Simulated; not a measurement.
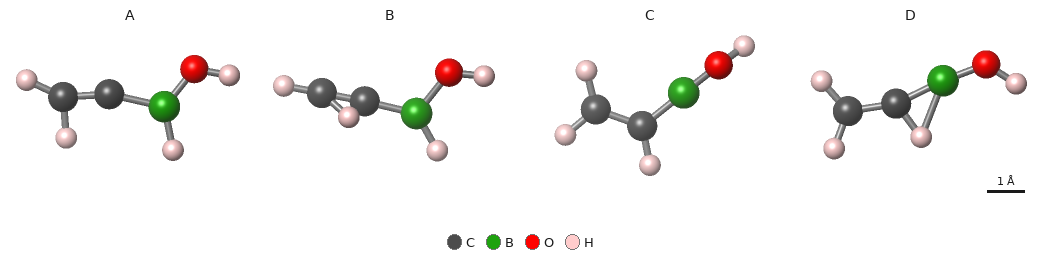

4 geometries from one relaxation of C$_{2}$H$_{4}$BO (charge +1), in shuffled order. Style: ball-and-stick. Shown face on.



These are results of an electronic-structure code, RKS PBE-D4/def2-SVP, not measurements. Set-up: force threshold 0.03 eV/Å; at most 250 steps.

Q: Put them in the order of the run, from the start to the converged end.

A: B, A, D, C. They are steps 0, 9, 22, 32, at +11.995 eV, +1.877 eV, +0.739 eV relative to the last. The largest moves after the best rigid fit, 1.37 Å, are those of H atoms. Largest moves by element: H 1.37 Å, C 0.84 Å, B 0.63 Å, O 0.40 Å. Among the contacts that change: C–H 0.693 → 2.144 Å, C–H 2.427 → 1.107 Å, B–H 1.180 → 2.222 Å, B–O 1.462 → 1.258 Å. New bonds form: C–H (2.43 → 1.11 Å). Bonds break: B–H (1.18 → 2.22 Å), C–H (0.69 → 2.14 Å). Among the angles between lasting bonds that change: C–C–H 34.8° → 120.4°, C–B–O 115.3° → 175.2°, C–C–H 179.7° → 123.0°. After 30 accepted moves (32 points after the start) the energy has fallen by 11.995 eV. The largest force component goes from 43 to 0.028 eV/Å. The line search rejected the trial steps at points 13, 27 of the run, counted from 0. Cost: 19 s on 2 threads of Intel Xeon 6975P-C, on a shared host.
